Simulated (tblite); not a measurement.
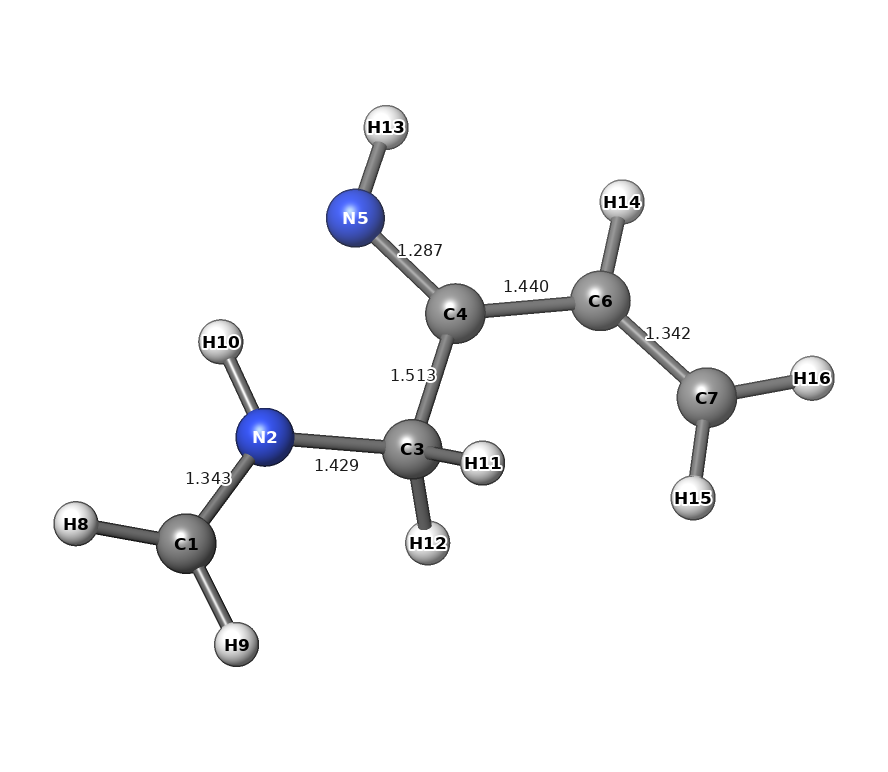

Bond lengths are marked in Å; every bond is drawn as one stick. Charge 0, doublet. Computed geometry: GFN2-xTB optimisation. A GFN2-xTB frequency run at this geometry shows a minimum.

Question: Which of the marked bonds are single, double, triple or aromatic?

Answer: C1–N2 single; N2–C3 single; C3–C4 single; C4–N5 double; C4–C6 single; C6–C7 double. This is one Lewis structure.

Question: Give the structure as SMILES.

Answer: [H]/N=C(\C=C)CN[CH2]

Time and hardware: the GFN2-xTB harmonic vibrations run behind this (16 atoms in its input) took 0.47 s of wall time on one thread of Arm Neoverse V1, with a peak memory of 0.17 GiB. The host was shared with other jobs.
